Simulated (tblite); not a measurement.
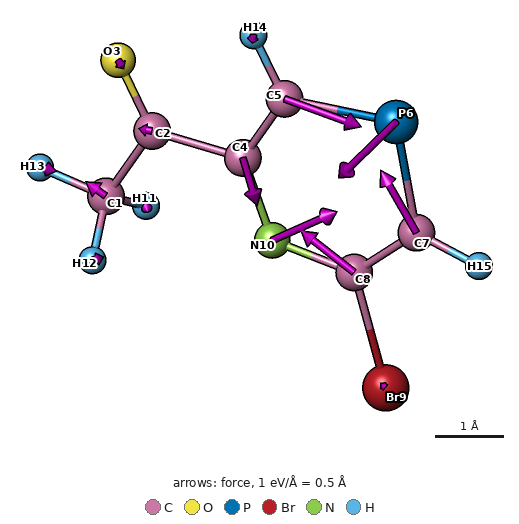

Starting geometry of C$_{6}$H$_{5}$BrNOP with the computed forces as purple arrows. A ball-and-stick model, seen at a tilt.

Computed with GFN2-xTB geometry optimisation, gas phase (tblite 0.8.0). 

Question: What follows when this structure is relaxed?

Answer: It isn't relaxed: the largest force vector, on P6, is 3.08 eV/Å. The final displacements follow the starting forces only in part (cosine between the two patterns 0.55). The atom that moves furthest after the best rigid fit is H12 (0.11 Å). Largest moves by element: H 0.11 Å, Br 0.10 Å, C 0.09 Å, P 0.08 Å, N 0.04 Å, O 0.02 Å. Near-neighbour distances that change, for instance: C5–P6 1.842 → 1.736 Å, C8–N10 1.370 → 1.306 Å, C4–N10 1.372 → 1.328 Å, C1–H13 1.108 → 1.086 Å. Bond angles that change, for instance: C4–C5–H14 121.1° → 116.9°, H11–C1–H12 111.4° → 107.2°, C5–C4–N10 128.8° → 125.3°. The energy falls by 0.494 eV in 32 geometry steps.
